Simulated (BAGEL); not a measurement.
# CH3BClFO (methoxychlorofluoroborane) at HF/cc-pVDZ (density fitting with qzvpp-jkfit)

What is the vertical ionisation energy of CH3BClFO (methoxychlorofluoroborane) at HF/cc-pVDZ (density fitting with qzvpp-jkfit)? 

The calculation is run with BAGEL 1.2.2.

## Step 1: Starting point

The species is CH3BClFO (8 atoms), meant as a singlet with charge 0. As SMILES, `COB(F)Cl`. The coordinates come from a PBE0-D4/def2-TZVP relaxation. This is one conformer, not always the lowest.

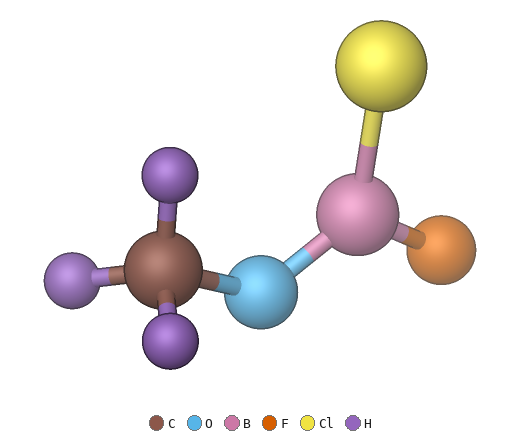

Viewed from a chosen angle; carbon brown, oxygen blue, boron pink, fluorine orange, chlorine yellow, hydrogen purple.

## Step 2: A single-point energy at HF/cc-pVDZ (density fitting with qzvpp-jkfit)

job.json

```json
{ "bagel": [

{
  "title": "molecule",
  "basis": "cc-pvdz.json",
  "df_basis": "qzvpp-jkfit",
  "angstrom": true,
  "geometry": [
    { "atom": "C", "xyz": [       0.662000,      -0.415400,       0.804600 ] },
    { "atom": "O", "xyz": [      -0.122300,      -0.654500,      -0.347500 ] },
    { "atom": "B", "xyz": [      -0.782400,       0.264900,      -1.051400 ] },
    { "atom": "F", "xyz": [      -1.466600,      -0.129900,      -2.108800 ] },
    { "atom": "Cl", "xyz": [      -0.801800,       1.985600,      -0.658500 ] },
    { "atom": "H", "xyz": [       1.700600,      -0.658800,       0.576000 ] },
    { "atom": "H", "xyz": [       0.308900,      -1.072800,       1.599700 ] },
    { "atom": "H", "xyz": [       0.593700,       0.623700,       1.130000 ] }
  ]
},

{
  "title": "hf",
  "charge": 0
},

{
  "title": "print",
  "file": "orbitals.molden",
  "orbitals": true
}

]}
```

The basis set cc-pVDZ is read from a file made from the Basis Set Exchange's data (not shown).

Command:

```bash
$ BAGEL_NUM_THREADS=1 BAGEL job.json > job.out
```

The log of the run:

```text
* using 1 threads per process

  ===============================================================
  ===============================================================

  *** Geometry ***

  { "atom" : "C", "xyz" : [      1.250999,     -0.784992,      1.520474 ] },
  { "atom" : "O", "xyz" : [     -0.231114,     -1.236826,     -0.656680 ] },
  { "atom" : "B", "xyz" : [     -1.478522,      0.500588,     -1.986858 ] },
  { "atom" : "F", "xyz" : [     -2.771472,     -0.245475,     -3.985054 ] },
  { "atom" : "Cl", "xyz" : [     -1.515182,      3.752240,     -1.244385 ] },
  { "atom" : "H", "xyz" : [      3.213668,     -1.244952,      1.088482 ] },
  { "atom" : "H", "xyz" : [      0.583736,     -2.027298,      3.022995 ] },
  { "atom" : "H", "xyz" : [      1.121930,      1.178622,      2.135391 ] },

  Number of auxiliary basis functions:      486

  Since a DF basis is specified, we compute 2- and 3-index integrals:
    o Being stored without compression. Storage requirement is 0.031 GB

  Number of basis functions:       89
  Number of electrons      :       48

    * METHOD: MOLECULE                             0.54

  *** RHF ***

  === Nuclear Repulsion ===
   212.3010692557

      * DIIS with orbital gradients will be used.

  === RHF iteration (cc-pvdz.json) ===
      0       -698.07088213          0.01369014           0.13
      1       -698.21009974          0.00910177           0.12
      2       -698.26841003          0.00116537           0.11
      3       -698.26967061          0.00026957           0.15
      4       -698.26973005          0.00008398           0.15
      5       -698.26973608          0.00002415           0.14
      6       -698.26973678          0.00000954           0.14
      7       -698.26973692          0.00000240           0.13
      8       -698.26973693          0.00000076           0.13
      9       -698.26973693          0.00000026           0.11
     10       -698.26973693          0.00000009           0.13
     11       -698.26973693          0.00000003           0.17
     12       -698.26973693          0.00000001           0.17
    * SCF iteration converged.

    * Permanent dipole moment:
           (   -0.616997,     0.097049,    -0.839289) a.u.

    * METHOD: HF                                   2.20

    * METHOD: PRINT                                0.01

  ===============================================================
```

It took 3.3 s on 1 thread of Intel Xeon at 2.50GHz (Skylake/Cascade Lake), shared host.

## Step 3: The doublet cation at the same level

job.json

```json
{ "bagel" : [

{
  "title" : "molecule",
  "basis" : "cc-pvdz.json",
  "df_basis" : "qzvpp-jkfit",
  "angstrom" : true,
  "geometry" : [
    { "atom" : "C", "xyz" : [    0.662000,   -0.415400,    0.804600 ] },
    { "atom" : "O", "xyz" : [   -0.122300,   -0.654500,   -0.347500 ] },
    { "atom" : "B", "xyz" : [   -0.782400,    0.264900,   -1.051400 ] },
    { "atom" : "F", "xyz" : [   -1.466600,   -0.129900,   -2.108800 ] },
    { "atom" : "Cl", "xyz" : [   -0.801800,    1.985600,   -0.658500 ] },
    { "atom" : "H", "xyz" : [    1.700600,   -0.658800,    0.576000 ] },
    { "atom" : "H", "xyz" : [    0.308900,   -1.072800,    1.599700 ] },
    { "atom" : "H", "xyz" : [    0.593700,    0.623700,    1.130000 ] }
  ]
},
{ "title" : "uhf", "charge" : 1, "nopen" : 1 },
{ "title" : "print", "file" : "orbitals.molden", "orbitals" : true }

]}
```

The basis set cc-pVDZ is read from a file made from the Basis Set Exchange's data (not shown).

Command:

```bash
$ BAGEL_NUM_THREADS=1 BAGEL job.json > job.out
```

The log of the run:

```text
* using 1 threads per process

  ===============================================================
  ===============================================================

  *** Geometry ***

  { "atom" : "C", "xyz" : [      1.250999,     -0.784992,      1.520474 ] },
  { "atom" : "O", "xyz" : [     -0.231114,     -1.236826,     -0.656680 ] },
  { "atom" : "B", "xyz" : [     -1.478522,      0.500588,     -1.986858 ] },
  { "atom" : "F", "xyz" : [     -2.771472,     -0.245475,     -3.985054 ] },
  { "atom" : "Cl", "xyz" : [     -1.515182,      3.752240,     -1.244385 ] },
  { "atom" : "H", "xyz" : [      3.213668,     -1.244952,      1.088482 ] },
  { "atom" : "H", "xyz" : [      0.583736,     -2.027298,      3.022995 ] },
  { "atom" : "H", "xyz" : [      1.121930,      1.178622,      2.135391 ] },

  Number of auxiliary basis functions:      486

  Since a DF basis is specified, we compute 2- and 3-index integrals:
    o Being stored without compression. Storage requirement is 0.031 GB

  Number of basis functions:       89
  Number of electrons      :       48

    * METHOD: MOLECULE                             0.64

  *** Open-shell HF ***

  === Nuclear Repulsion ===
   212.3010692557

      * DIIS with orbital gradients will be used.

  === UHF iteration (cc-pvdz.json) ===
      0       -697.63187801          0.02585534           0.28
      1       -697.77150810          0.01782370           0.30
      2       -697.81430948          0.01051275           0.35
      3       -697.84215070          0.00305378           0.32
      4       -697.85036051          0.00232192           0.37
      5       -697.85702415          0.00156391           0.30
      6       -697.85999485          0.00119653           0.36
      7       -697.86054594          0.00026826           0.31
      8       -697.86060661          0.00006287           0.31
      9       -697.86061573          0.00003742           0.27
     10       -697.86062226          0.00002963           0.34
     11       -697.86062501          0.00002603           0.34
     12       -697.86062700          0.00002325           0.28
     13       -697.86062942          0.00001947           0.33
     14       -697.86063078          0.00001791           0.34
     15       -697.86063333          0.00001459           0.44
     16       -697.86063564          0.00000904           0.36
     17       -697.86063649          0.00000433           0.35
     18       -697.86063658          0.00000260           0.31
     19       -697.86063668          0.00000170           0.33
     20       -697.86063672          0.00000125           0.34
     21       -697.86063673          0.00000089           0.35
     22       -697.86063673          0.00000074           0.53
     23       -697.86063673          0.00000068           0.45
     24       -697.86063673          0.00000065           0.38
     25       -697.86063674          0.00000060           0.40
     26       -697.86063674          0.00000050           0.36
     27       -697.86063674          0.00000039           0.36
     28       -697.86063674          0.00000028           0.34
     29       -697.86063674          0.00000018           0.38
     30       -697.86063674          0.00000011           0.55
     31       -697.86063674          0.00000007           0.37
     32       -697.86063674          0.00000004           0.41
     33       -697.86063674          0.00000004           0.47
     34       -697.86063674          0.00000004           0.47
     35       -697.86063674          0.00000003           0.55
     36       -697.86063674          0.00000003           0.35
     37       -697.86063674          0.00000003           0.34
     38       -697.86063674          0.00000002           0.43
     39       -697.86063674          0.00000002           0.37
     40       -697.86063674          0.00000001           0.30
    * SCF iteration converged.

    * S^2 (UHF) is 0.7634

    * Permanent dipole moment:
           (   -1.461508,     1.246064,    -1.720776) a.u.

    * METHOD: UHF                                 15.62

    * METHOD: PRINT                                0.04

  ===============================================================
```

It took 17 s on 1 thread of Intel Xeon at 2.50GHz (Skylake/Cascade Lake), shared host.

## Step 4: What came out

At HF/cc-pVDZ (density fitting with qzvpp-jkfit):

| quantity | value |
| --- | --- |
| singlet CH3BClFO: total energy | -698.26974 Eh |
| singlet CH3BClFO: dipole moment | 2.66 D |
| singlet CH3BClFO: HOMO energy | -12.86 eV |
| singlet CH3BClFO: LUMO energy | 4.75 eV |
| singlet CH3BClFO: HOMO–LUMO gap | 17.61 eV |
| doublet cation: total energy | -697.86064 Eh |
| doublet cation: ⟨S²⟩ | 0.763 |
| vertical ionisation energy (to the doublet cation) | 11.132 eV |

**Reading.** The vertical ionisation energy comes to 11.13 eV (257 kcal/mol). The negative HOMO energy of the first species, 12.86 eV, lies 1.73 eV above that difference.
